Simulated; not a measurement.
# MoS2/WS2: band offsets and transmission through a thin layer, part 2 of 5

Is the second crystal in MoS2/WS2 a barrier for electrons, for holes, or both? The lead is MoS2 2H layers and the layer set into it WS2 2H layers, on a common net of side 3.17 Å (+0.0 % and +0.0 % against typed lattice constants near PBE's). Layer spacings come from each crystal relaxed along the normal on that net, and the joins take the mean spacing. The first steps treat the bulk crystals alone.

PBE+D3(BJ) DFT, plane waves, PAW files (the session's first sound run).

So far. Step 3 (Band edges, crystal MoS2 2H layers): The searched edges give 0.757 eV, against 0.770 eV on the mesh.

## 4. Relaxing along the normal, crystal WS2 2H layers

This step: PBE+D3(BJ) DFT, plane waves, PAW files.

System of this step: WS2. Symmetry: P6_3/mmc, No. 194, hexagonal system. Conventional cell: a = 3.170 Å, b = 3.170 Å, c = 12.400 Å, α = 90.00°, β = 90.00°, γ = 120.00°. Nearest to S lie 3 W at 2.41 Å. Nearest to W lie 6 S at 2.41 Å. Farther neighbours and most contacts between anions are not listed.

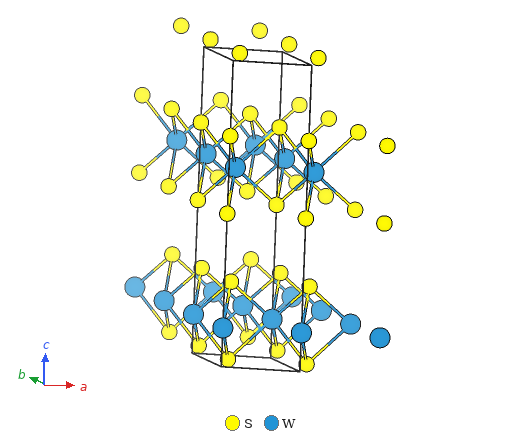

The cell of this step (sulfur yellow, tungsten blue). Bonds to atoms that aren't drawn are left out. 2×3×1 cells are drawn. Some periodic images of atoms are drawn too.

The crystal is held to the common net and relaxed along the normal.

Input file input.yaml:

```yaml
crystal:
  lattice:
    - [3.17, 0.0, 0.0]
    - [-1.585, 2.74530053, 0.0]
    - [0.0, 0.0, 12.4]
  atoms:
    - { symbol: S, position: [0.3333333333, 0.6666666667, 0.0] }
    - { symbol: W, position: [0.0, 0.0, 0.1266129032] }
    - { symbol: S, position: [0.3333333333, 0.6666666667, 0.2532258065] }
    - { symbol: S, position: [0.0, 0.0, 0.5] }
    - { symbol: W, position: [0.3333333333, 0.6666666667, 0.6266129032] }
    - { symbol: S, position: [0.0, 0.0, 0.7532258065] }
kpoints:
  mp_grid: { grid: [8, 8, 2] }
scf:
  occupations: { method: fixed }
  max_iter: 120
hamiltonian:
  xc: pbe
  dispersion: d3bj
output: {}
relax:
  f_tol: 0.01
  max_steps: 40
  cell: { fix: [a, b, angles] }
```

The run is started by

```console
$ dft run input.yaml --threads 8 --pin off --max-ram 20480MiB --backend cpu --events-out ev --progress --plain --runs-dir out
```

Numbers of over 12 decimals in the logs are rounded to 6 here.

The program printed:

```text
[...]
Crystal: 6 atoms, lattice volume = 107.912 Å³
Basis set: ecut = 420 eV, 2081 PW (Γ), exchange–correlation on 48×48×180 points (8 copies of the dense FFT grid, shifted against one another)
Bands: 32, of which v1, the nominal top of the filled ones, is band 26 counted from 1 (25 counted from 0)
Symmetry: 24 space group operations
[...]
k-points: 20 of 128
[...]
SCF iter   1: F=—  HF=-24385.295199 eV  |F-HF|=—  |Δ(HF+E_count)|=         —  Δρ=5.10e-3  dr2=1.40e-2  ethr=1.77e-3  ⟨swp⟩=5.0  Hψ=2569  notcnv=0  defer=56
[...]
SCF iter   6: F=-24385.304957 eV  HF=-24385.304957 eV  |F-HF|=2.44e-8  |Δ(HF+E_count)|=   1.26e-7  Δρ=5.09e-6  dr2=4.04e-8  ethr=1.92e-10  ⟨swp⟩=4.5  Hψ=2162  notcnv=0
SCF 1 converged in 6 iterations: F = -24385.304957 eV  dr2 = 4.04e-8
[...]
relax step   1: F+E_penalty+E_count = -24385.30495681 eV  Δ(F+E_penalty+E_count) = +0.000e0 eV  max|allowed force component| = 3.837e-2 eV/Å  Δτ_max = 0.0000 Å  P = -1.297 GPa  Ω = 107.912 Å³  fix = [a, b, alpha, beta, gamma]  reactions: a -1.518, b -1.518 GPa  (6 SCF iters, dr2 threshold 1.00e-7 eV, accepted)
Crystal: 6 atoms, lattice volume = 104.189 Å³
Basis set: ecut = 420 eV, 2045 PW (Γ), exchange–correlation on 48×48×180 points (8 copies of the dense FFT grid, shifted against one another)
[...]
SCF iter   6: F=-24385.311382 eV  HF=-24385.311382 eV  |F-HF|=3.55e-7  |Δ(HF+E_count)|=   6.99e-6  Δρ=9.81e-6  dr2=1.10e-7  ethr=1.15e-9  ⟨swp⟩=4.0  Hψ=2686  notcnv=0
SCF 2 converged in 6 iterations: F = -24385.311382 eV  dr2 = 1.10e-7
relax step   2: F+E_penalty+E_count = -24385.31138221 eV  Δ(F+E_penalty+E_count) = -6.425e-3 eV  max|allowed force component| = 7.599e-2 eV/Å  Δτ_max = 0.0567 Å  P = -0.996 GPa  Ω = 104.189 Å³  energy of the carried Pulay correction = +6.586e-4 eV  fix = [a, b, alpha, beta, gamma]  reactions: a -1.618, b -1.618 GPa  (6 SCF iters, dr2 threshold 6.00e-7 eV, accepted)
Crystal: 6 atoms, lattice volume = 105.736 Å³
[...]
SCF iter   6: F=-24385.314989 eV  HF=-24385.314989 eV  |F-HF|=1.83e-8  |Δ(HF+E_count)|=   1.53e-6  Δρ=6.71e-6  dr2=6.39e-8  ethr=6.94e-10  ⟨swp⟩=5.0  Hψ=2411  notcnv=0
SCF 3 converged in 6 iterations: F = -24385.314989 eV  dr2 = 6.39e-8
relax step   3: F+E_penalty+E_count = -24385.31498934 eV  Δ(F+E_penalty+E_count) = -3.607e-3 eV  max|allowed force component| = 2.550e-2 eV/Å  Δτ_max = 0.0263 Å  P = -0.930 GPa  Ω = 105.736 Å³  energy of the carried Pulay correction = +3.822e-4 eV  fix = [a, b, alpha, beta, gamma]  reactions: a -1.432, b -1.432 GPa  (6 SCF iters, dr2 threshold 3.61e-7 eV, accepted)
[...]
relax step   4: F+E_penalty+E_count = -24385.31520194 eV  Δ(F+E_penalty+E_count) = -2.126e-4 eV  max|allowed force component| = 1.043e-3 eV/Å  Δτ_max = 0.0043 Å  P = -0.997 GPa  Ω = 105.514 Å³  energy of the carried Pulay correction = +4.217e-4 eV  fix = [a, b, alpha, beta, gamma]  reactions: a -1.494, b -1.494 GPa  (5 SCF iters, dr2 threshold 4.07e-8 eV, accepted)
[...]
SCF iter   5: F=-24385.314783 eV  HF=-24385.314783 eV  |F-HF|=0.00e0  |Δ(HF+E_count)|=  6.69e-10  Δρ=1.67e-7  dr2=4.03e-11  ethr=1.00e-12  ⟨swp⟩=3.5  Hψ=2548  notcnv=0
SCF 5 converged in 5 iterations: F = -24385.314783 eV  dr2 = 4.03e-11
relax step   5: F+E_penalty+E_count = -24385.31478289 eV  Δ(F+E_penalty+E_count) = +4.190e-4 eV  max|allowed force component| = 1.153e-3 eV/Å  Δτ_max = 0.0000 Å  P = -0.998 GPa  Ω = 105.514 Å³  fix = [a, b, alpha, beta, gamma]  reactions: a -1.494, b -1.494 GPa  stress off target by 6.45e-3 GPa on what of the cell is left free  SCF on the basis re-selected at this cell (its energy is not comparable with the rows above)  (5 SCF iters)
[...]
SCF converged after 5 iterations
Free energy (F): -24385.314783 eV
[...]
Internal energy: -24385.314783 eV  (E = F + TS)
E sigma→0 (E₀):  -24385.314783 eV
Fermi energy:    11.964761 eV
[...]
--- Forces (eV/Å), atoms counted from 1 ---
  atom   1  S     -0.00000000     0.00000000    -0.00115344
  atom   2  W      0.00000000    -0.00000000     0.00000000
  atom   3  S      0.00000000     0.00000000     0.00115344
  atom   4  S      0.00000000    -0.00000000    -0.00115344
  atom   5  W      0.00000000     0.00000000    -0.00000000
  atom   6  S     -0.00000000    -0.00000000     0.00115344
  max |Σ_I F_I| component: 4.63e-18 eV/Å
--- Stress (GPa, compression-positive) ---
       -1.493778      -0.000000      -0.000000
        0.000000      -1.493778      -0.000000
       -0.000000      -0.000000      -0.006449
  P = ⅓ Tr σ = -0.9980 GPa (-9.980 kbar)
--- Relaxed structure (4 steps of the walk, 4 accepted, 1 SCFs on fresh bases) ---
[...]
cell:  # Å, volume = 105.5137 Å³
    - [3.170000, 0, 0.0]
    - [-1.585000, 2.745301, 0.0]
    - [0.0, 0.0, 12.124383]
  atoms:
    - { symbol: S, position: [0.333333, 0.666667, -0.00279657] }
    - { symbol: W, position: [9.251858539620032e-18, -5.0885221963063393e-17, 0.126613] }
    - { symbol: S, position: [0.333333, 0.666667, 0.256022] }
    - { symbol: S, position: [9.251858539620032e-18, -5.0885221963063393e-17, 0.497203] }
    - { symbol: W, position: [0.333333, 0.666667, 0.626613] }
    - { symbol: S, position: [9.251858539620032e-18, -5.0885221963063393e-17, 0.756022] }
```

Elapsed: 3.7 s, on 8 threads of Intel Xeon at 2.70GHz, shared host; peak memory 0.57 GiB.

Relaxation path:

```
step  energy less that of the first step (eV)  largest force component (eV/Å)  pressure (GPa)  volume (Å³)
   1                                   0.0000                          0.0384           -1.30       107.91
   2                                  -0.0064                          0.0760           -1.00       104.19
   3                                  -0.0100                          0.0255           -0.93       105.74
   4                                  -0.0102                          0.0010           -1.00       105.51
  5*                                  -0.0098                          0.0012           -1.00       105.51
```

Relaxation steps marked * repeat the geometry before them on a plane-wave basis chosen anew for their cell, so energy and pressure can jump there.

The run keeps the 24 symmetry operations that it works with, so distortions that break them were not tested.

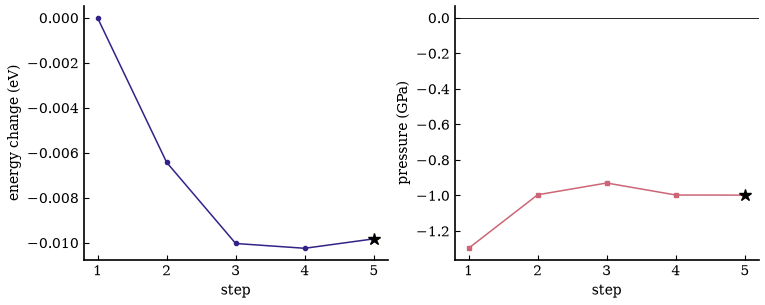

Energy and pressure along the relaxation. Stars mark steps on a basis chosen anew.

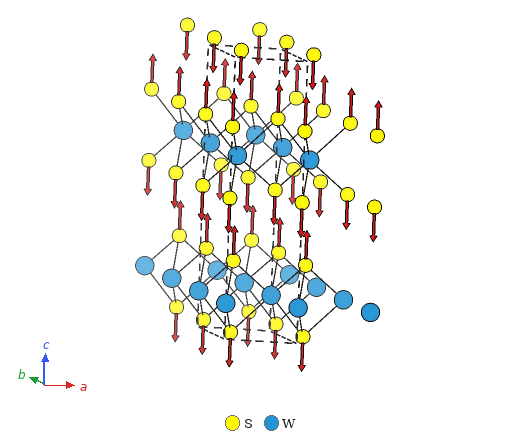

Displacements in the relaxation, exaggerated, measured against the changing cell; the longest in the cell stands for 0.03 Å. Bonds to atoms that aren't drawn are left out. 2×3×1 cells are drawn. Some periodic images of atoms are drawn too.

```
conventional cell, symmetrised  before   after  change
                         a (Å)   3.170   3.170  +0.0 %
                         b (Å)   3.170   3.170  +0.0 %
                         c (Å)  12.400  12.124  -2.2 %
              volume (Å³/atom)   17.99   17.59  -2.2 %
```

The atoms that moved most (Å, as changes of fractional coordinates times the final cell):

```
atom     dx     dy      dz  length
  S3  0.000  0.000   0.034   0.034
  S6  0.000  0.000   0.034   0.034
  S1  0.000  0.000  -0.034   0.034
  S4  0.000  0.000  -0.034   0.034
```

The relaxed structure:

```cif
data_structure
_symmetry_space_group_name_H-M 'P 1'
_symmetry_Int_Tables_number 1
_cell_length_a 3.1700
_cell_length_b 3.1700
_cell_length_c 12.1244
_cell_angle_alpha 90.000
_cell_angle_beta 90.000
_cell_angle_gamma 120.000
_cell_volume 105.51
loop_
_atom_site_label
_atom_site_type_symbol
_atom_site_fract_x
_atom_site_fract_y
_atom_site_fract_z
_atom_site_occupancy
S1 S 0.33333 0.66667 0.99720 1
W2 W 0.00000 0.00000 0.12661 1
S3 S 0.33333 0.66667 0.25602 1
S4 S 0.00000 0.00000 0.49720 1
W5 W 0.33333 0.66667 0.62661 1
S6 S 0.00000 0.00000 0.75602 1
```

Numbers from this step:

* free energy: -24385.3148 eV
* Fermi energy: 11.96 eV
* pressure: -0.9980 GPa

The relaxation ends with a largest force component of 0.0012 eV/Å.

## 5. Band edges, crystal WS2 2H layers

This step: PBE DFT, plane waves, PAW files.

The band edges of the next crystal.

Input file input.yaml:

```yaml
crystal:
  lattice:
    - [3.17, 0.0, 0.0]
    - [-1.585, 2.74530053, 0.0]
    - [0.0, 0.0, 12.124382917]
  atoms:
    - { symbol: S, position: [0.3333333333, 0.6666666667, -0.0027965712] }
    - { symbol: W, position: [0.0, 0.0, 0.1266129032] }
    - { symbol: S, position: [0.3333333333, 0.6666666667, 0.2560223777] }
    - { symbol: S, position: [0.0, 0.0, 0.4972034288] }
    - { symbol: W, position: [0.3333333333, 0.6666666667, 0.6266129032] }
    - { symbol: S, position: [0.0, 0.0, 0.7560223777] }
kpoints:
  mp_grid: { grid: [12, 12, 2] }
  band_path: { path: [VBM, CBM], npoints: 24 }
scf:
  occupations: { method: fixed }
  max_iter: 120
hamiltonian:
  xc: pbe
output:
  eigenvalues: true
checkpoint:
  write: WS2.run
  compress: false
  write_wavefunctions: false
```

The program printed:

```text
[...]
Crystal: 6 atoms, lattice volume = 105.514 Å³
Basis set: ecut = 420 eV, 2045 PW (Γ)
Bands: 32, of which v1, the nominal top of the filled ones, is band 26 counted from 1 (25 counted from 0)
Symmetry: 24 space group operations
[...]
k-points: 38 of 288
[...]
SCF iter   1: F=—  HF=-24382.716750 eV  |F-HF|=—  |Δ(HF+E_count)|=         —  Δρ=5.04e-3  dr2=9.70e-3  ethr=1.77e-3  ⟨swp⟩=5.0  Hψ=4866  notcnv=0  defer=117
[...]
SCF iter   6: F=-24382.727099 eV  HF=-24382.727099 eV  |F-HF|=7.16e-8  |Δ(HF+E_count)|=   7.32e-7  Δρ=8.54e-6  dr2=8.55e-8  ethr=1.92e-10  ⟨swp⟩=7.6  Hψ=5199  notcnv=0
SCF 1 converged in 6 iterations: F = -24382.727099 eV  dr2 = 8.55e-8
[...]
SCF converged after 6 iterations
Free energy (F): -24382.727099 eV
[...]
Internal energy: -24382.727099 eV  (E = F + TS)
E sigma→0 (E₀):  -24382.727099 eV
Fermi energy:    11.964853 eV
[...]
--- Band table (eV; the first three rows and the last of 38) ---
  k-point 0: bands = [... 22 lower, 9.6624, 10.5586, 10.7081, 11.9649, 14.1378, 14.1378, 14.1498, 14.1498, ... 2 higher]
  k-point 1: bands = [... 22 lower, 9.6279, 9.6279, 11.6671, 11.6671, 14.1259, 14.1259, 14.1259, 14.1259, ... 2 higher]
  k-point 2: bands = [... 22 lower, 9.6731, 10.6628, 10.7201, 11.7090, 14.0416, 14.0470, 14.0579, 14.1090, ... 2 higher]
  k-point 37: bands = [... 22 lower, 8.7987, 8.7987, 11.2151, 11.2151, 13.1097, 13.1097, 14.4633, 14.4633, ... 2 higher]
```

Run time: 3.2 s. Hardware: 8 threads; peak memory 0.56 GiB.

Numbers from this step:

| Quantity | Value |
| --- | --- |
| free energy | -24382.7271 eV |
| gap on the k-mesh | 0.8845 eV |
| gap on path | 0.8780 eV, by band count; negative where bands overlap |
| edge places on path | 0, 0.6917 1/A along the path |

Electronic bands along the path, in eV, zero at the Fermi level (highest filled level under fixed occupations); v1 is the highest filled band, c1 the lowest empty one:

```
point     v4     v3     v2     v1    c1    c2    c3    c4
  VBM  -2.30  -1.41  -1.26   0.00  2.17  2.17  2.18  2.18
  CBM  -2.18  -2.00  -1.64  -1.58  0.88  1.79  2.00  2.08
```

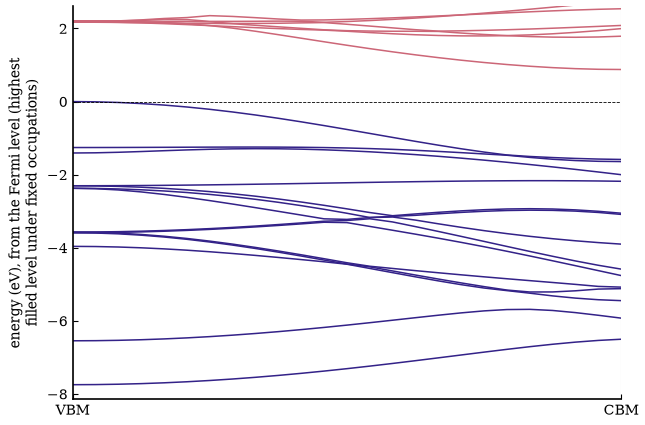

Electronic bands along the path; lines of filled and empty bands in two colours.

The searched edges give 0.878 eV, against 0.885 eV on the mesh.

[end of part 2 of 5]

[Logs are printed without paths, hosts, clocks, repeated set-up lines and the standing remarks that a program may print on its own settings, such as how far it seeks lower states.]

[Hosts, paths, dates, database ids (printed as entryN), source tags and the programs' standing remarks are cut or masked in the printed files.]
